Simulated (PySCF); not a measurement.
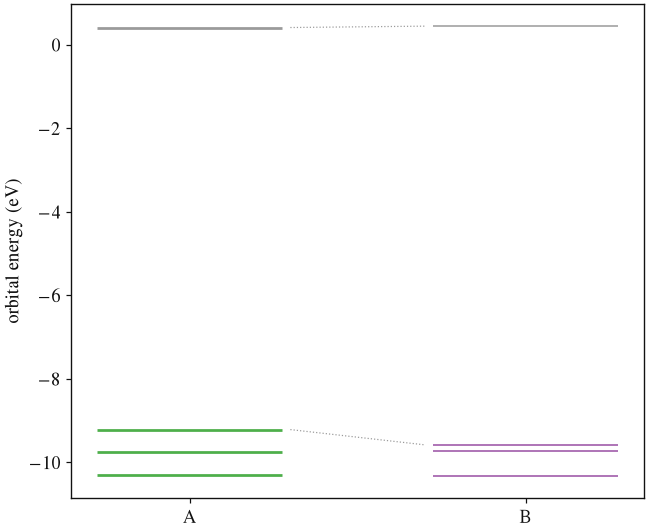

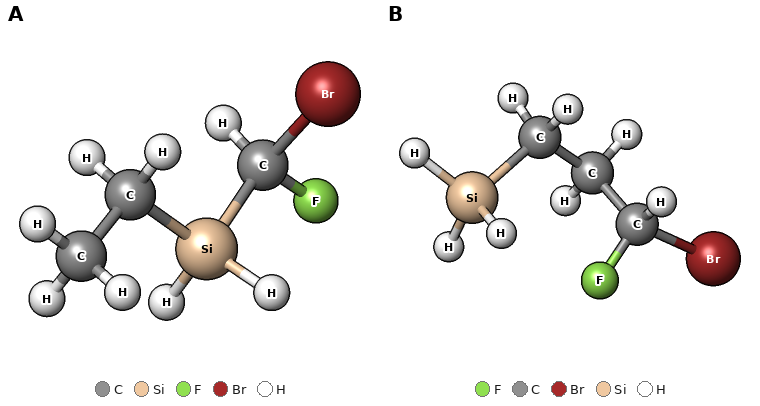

Related molecules: A is C₃H₈BrFSi, SMILES CC[SiH2][C@H](F)Br; B is C₃H₈BrFSi, SMILES F[C@@H](Br)CC[SiH3]. Frontier orbital energies, CAM-B3LYP/def2-SVPD in PySCF, at a GFN2-xTB geometry (no frequency check); drawn are at most three filled levels and, in grey, the LUMO with any level within 0.03 eV of it; dotted lines join the HOMOs and the LUMOs.

**What does the change do to the frontier levels?**

From A to B the HOMO falls by 0.37 eV and the LUMO hardly moves, so the separation goes from 9.63 to 10.03 eV.

Caveats, for all or some of the runs: empty levels above zero depend strongly on the basis; one conformer of a flexible molecule; spin-orbit coupling is left out, and with Br it can shift these levels and split any degenerate set; the tight-binding geometry is rougher than a DFT one and adds to the error.

Time and hardware: of two timed runs behind this (TDDFT CAM-B3LYP/def2-SVPD; inputs of 14 atoms), the shorter needed 61 s of wall time and the longer 73 s, on one thread of Arm Neoverse V1. The hosts were shared with other jobs, which can slow a run.
